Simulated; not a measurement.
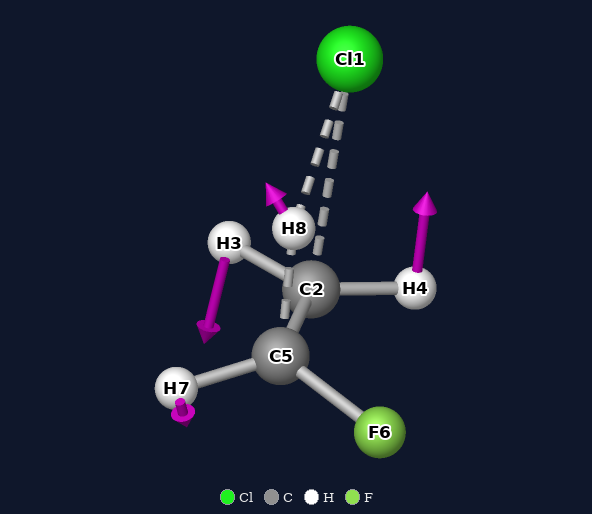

The arrows show one normal mode. Broken sticks mark bonds that form or break. Harmonic vibrations computed with RKS PBE0-D4/def2-TZVP at a stationary point of the same level. It is a saddle point of order 1.

At what wavenumber does it lie?

Answer. 742 cm⁻¹; it is mode 6 of 18 counted from the lowest.

Cost: the PBE0-D4/def2-TZVP vibrational analysis behind this (8 atoms in its input) needed 82 s (wall time) on 2 threads of Arm Neoverse V2. The host was shared with other jobs. The program was a development build.
